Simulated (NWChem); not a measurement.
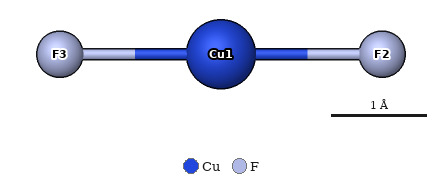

Figure 1. The input geometry (ball-and-stick view, seen on its broad side; atoms are numbered from 1 in the order of the input). Sticks mark near contacts. Bond lengths as drawn: Cu–F 1.70 Å.

# CuF$_{2}$: GW calculation

CuF$_{2}$, multiplicity 2, computed with G0W0 (HCTH/93)/cc-pVDZ, UKS (NWChem 7.3.0).

The run did not end well. The geometry comes from this level: GFN2-xTB.

**The input**
```
start sp
memory total 2200 mb
geometry units angstroms noautosym nocenter noautoz
Cu    0.000170    0.000100   -0.000210
F    -0.016560   -0.020420    1.700130
F     0.016390    0.020320   -1.699920
end
basis spherical
Cu library cc-pVDZ
F library cc-pVDZ
end
basis "ri basis" spherical bse
Cu library def2-TZVP-RIFIT
F library def2-TZVP-RIFIT
end
dft
xc hcth
mult 2
grid fine
direct
iterations 200
mulliken
end
gw
method analytic
states alpha occ 1 vir 1
states beta occ 1 vir 1
rpa
end
task dft gw
```

Hardware: 1 thread of INTEL XEON PLATINUM @ 2.10GHz (Emerald Rapids), 24 GiB of memory available, shared host.

Command:
```bash
nwchem sp.nw > sp.out
```

**Log**
```
Northwest Computational Chemistry Package (NWChem) 7.3.0
             --------------------------------------------------------

           Job information
           ---------------

    nwchem branch   = 7.3.0
    use scalapack   = T
    input           = sp.nw
    prefix          = sp.
    data base       = ./sp.db
    status          = startup
    nproc           =        1

           Memory information
           ------------------

    heap     =     72089598 doubles =      550.0 Mbytes
    stack    =     72089595 doubles =      550.0 Mbytes
    global   =    144179200 doubles =     1100.0 Mbytes (distinct from heap & stack)
    total    =    288358393 doubles =     2200.0 Mbytes
    verify   = yes
    hardfail = no

           Directory information
           ---------------------

  0 permanent = .
  0 scratch   = .

                                NWChem Input Module
                                -------------------

 Scaling coordinates for geometry "geometry" by  1.889725989
 (inverse scale =  0.529177249)

                             Geometry "geometry" -> ""
                             -------------------------

 Output coordinates in angstroms (scale by  1.889725989 to convert to a.u.)

  No.       Tag          Charge          X              Y              Z
 ---- ---------------- ---------- -------------- -------------- --------------
    1 Cu                  29.0000     0.00017000     0.00010000    -0.00021000
    2 F                    9.0000    -0.01656000    -0.02042000     1.70013000
    3 F                    9.0000     0.01639000     0.02032000    -1.69992000

      Atomic Mass
      -----------

      Cu                62.929800
      F                 18.998400

 Effective nuclear repulsion energy (a.u.)     175.0720541380

            Nuclear Dipole moment (a.u.)
            ----------------------------
        X                 Y               Z
 ---------------- ---------------- ----------------
     0.0064250684     0.0037794520    -0.0079368492

            XYZ format geometry
            -------------------
     3
 geometry
 Cu                    0.00017000     0.00010000    -0.00021000
 F                    -0.01656000    -0.02042000     1.70013000
 F                     0.01639000     0.02032000    -1.69992000

 ==============================================================================
                                internuclear distances
 ------------------------------------------------------------------------------
       center one      |      center two      | atomic units |  angstroms
 ------------------------------------------------------------------------------
    2 F                |   1 Cu               |     3.21357  |     1.70055
    3 F                |   1 Cu               |     3.21236  |     1.69991
 ------------------------------------------------------------------------------
                         number of included internuclear distances:          2
 ==============================================================================

 ==============================================================================
                                 internuclear angles
 ------------------------------------------------------------------------------
        center 1       |       center 2       |       center 3       |  degrees
 ------------------------------------------------------------------------------
    2 F                |   1 Cu               |   3 F                |   179.98
 ------------------------------------------------------------------------------
                            number of included internuclear angles:          1
 ==============================================================================

                      Basis "ao basis" -> "" (spherical)
                      -----
  [basis functions not shown]

 Summary of "ao basis" -> "" (spherical)
 ------------------------------------------------------------------------------
       Tag                 Description            Shells   Functions and Types
 ---------------- ------------------------------  ------  ---------------------
 Cu                         cc-pVDZ                 15       43   6s5p3d1f
 F                          cc-pVDZ                  6       14   3s2p1d

                      Basis "ri basis" -> "" (spherical)
                      -----
  [basis functions not shown]

 Summary of "ri basis" -> "" (spherical)
 ------------------------------------------------------------------------------
       Tag                 Description            Shells   Functions and Types
 ---------------- ------------------------------  ------  ---------------------
 Cu                     def2-TZVP-RIFIT             38      182   9s8p8d6f5g2h
 F                      def2-TZVP-RIFIT             22       76   8s6p4d3f1g

                                 NWChem GW Module
                                 ----------------

                                 NWChem DFT Module
                                 -----------------

 Summary of "ao basis" -> "ao basis" (spherical)
 ------------------------------------------------------------------------------
       Tag                 Description            Shells   Functions and Types
 ---------------- ------------------------------  ------  ---------------------
 Cu                         cc-pVDZ                 15       43   6s5p3d1f
 F                          cc-pVDZ                  6       14   3s2p1d

  Caching 1-el integrals

            General Information
            -------------------
          SCF calculation type: DFT
          Wavefunction type:  spin polarized.
          No. of atoms     :     3
          No. of electrons :    47
           Alpha electrons :    24
            Beta electrons :    23
          Charge           :     0
          Spin multiplicity:     2
          Use of symmetry is: off; symmetry adaption is: off
          Maximum number of iterations: 200
          This is a Direct SCF calculation.
          AO basis - number of functions:    71
                     number of shells:    27
          Convergence on energy requested:  1.00D-06
          Convergence on density requested:  1.00D-05
          Convergence on gradient requested:  5.00D-04

              XC Information
              --------------
                        HCTH  Method XC Functional
                         HCTH  Exchange Functional  1.000
                      HCTH  Correlation Functional  1.000

             Grid Information
             ----------------
          Grid used for XC integration:  fine
          Radial quadrature: Mura-Knowles
          Angular quadrature: Lebedev.
          Tag              B.-S. Rad. Rad. Pts. Rad. Cut. Ang. Pts.
          ---              ---------- --------- --------- ---------
          Cu                  1.35      140           8.0       974
          F                   0.50       70           8.0       590
          Grid pruning is: on
          Number of quadrature shells:   280
          Spatial weights used:  Erf1

          Convergence Information
          -----------------------
          Convergence aids based upon iterative change in
          total energy or number of iterations.
          Levelshifting, if invoked, occurs when the
          HOMO/LUMO gap drops below (HL_TOL):  1.00D-02
          DIIS, if invoked, will attempt to extrapolate
          using up to (NFOCK): 10 stored Fock matrices.

                    Damping( 0%)  Levelshifting(0.5)       DIIS
                  --------------- ------------------- ---------------
          dE  on:    start            ASAP                start
          dE off:    2 iters        200 iters           200 iters

      Screening Tolerance Information
      -------------------------------
          Density screening/tol_rho:  1.00D-10
          AO Gaussian exp screening on grid/accAOfunc:  14
          CD Gaussian exp screening on grid/accCDfunc:  20
          XC Gaussian exp screening on grid/accXCfunc:  20
          Schwarz screening/accCoul:  1.00D-08

      Superposition of Atomic Density Guess
      -------------------------------------

 Sum of atomic energies:       -1837.72676397

      Non-variational initial energy
      ------------------------------

 Total energy =   -1837.283994
 1-e energy   =   -2911.120193
 2-e energy   =     898.764146
 HOMO         =      -0.527157
 LUMO         =      -0.096331

   Time after variat. SCF:     24.2

     ---------------------------------------------
      Total Density - Mulliken Population Analysis
     ---------------------------------------------

    Atom       Charge   Shell Charges
 -----------   ------   -------------------------------------------------------
    1 Cu  29    27.80   2.00  2.00  2.00  0.18  0.05  0.02  6.00  6.00  0.00  0.11  0.04  9.11  0.01  0.28  0.00
    2 F    9     9.60   2.00  0.91  1.04  3.48  2.17  0.00
    3 F    9     9.60   2.00  0.91  1.04  3.47  2.17  0.00

     --------------------------------------------
      Spin Density - Mulliken Population Analysis
     --------------------------------------------

    Atom       Charge   Shell Charges
 -----------   ------   -------------------------------------------------------
    1 Cu  29     0.70   0.00  0.00  0.00  0.13  0.01  0.00 -0.00  0.00  0.00  0.00  0.00  0.54  0.00  0.01  0.00
    2 F    9     0.15   0.00  0.00 -0.00  0.09  0.06  0.00
    3 F    9     0.15   0.00  0.00 -0.00  0.09  0.06  0.00
   Time prior to 1st pass:     24.2

 Grid_pts file          = ./sp.gridpts.0
 Record size in doubles =  12289        No. of grid_pts per rec  =   3070
 Max. records in memory =     99        Max. recs in file   = *********

           Memory utilization after 1st SCF pass:
           Heap Space remaining (MW):       37.31            37311798
          Stack Space remaining (MW):       72.09            72088860

   convergence    iter        energy       DeltaE   RMS-Dens  Diis-err    time
 ---------------- ----- ----------------- --------- --------- ---------  ------
 d= 0,ls=0.0,diis     1  -1841.0565211957 -2.02D+03  7.10D-03  1.77D-01    44.6
                                                     1.69D-02  1.61D-01
 d= 0,ls=0.5,diis     2  -1840.7400281153  3.16D-01  2.38D-03  1.10D+00    65.5
                                                     2.84D-03  1.03D+00
 d= 0,ls=0.5,diis     3  -1841.0241606317 -2.84D-01  1.91D-03  2.36D-01    87.0
                                                     2.29D-03  2.18D-01
 d= 0,ls=0.5,diis     4  -1841.1030115125 -7.89D-02  8.99D-04  4.87D-02   109.0
                                                     1.50D-03  5.50D-02
 d= 0,ls=0.5,diis     5  -1841.1271635917 -2.42D-02  4.80D-04  3.54D-03   131.0
                                                     8.77D-04  6.26D-03
  Resetting Diis
 d= 0,ls=0.5,diis     6  -1841.1317726308 -4.61D-03  2.51D-04  5.79D-04   153.0
                                                     5.24D-04  2.01D-03
 d= 0,ls=0.5,diis     7  -1841.1332763882 -1.50D-03  1.95D-04  4.21D-04   172.2
                                                     5.94D-04  1.34D-03
```

**What the run reported**

| quantity | value |
| --- | --- |
| outcome | stopped at the time limit |
| basis functions | 71 |
| wall time | 3 min |
| peak memory | 0.15 GiB |

**What went wrong**

The run was cut off by its time limit, so the output is incomplete.
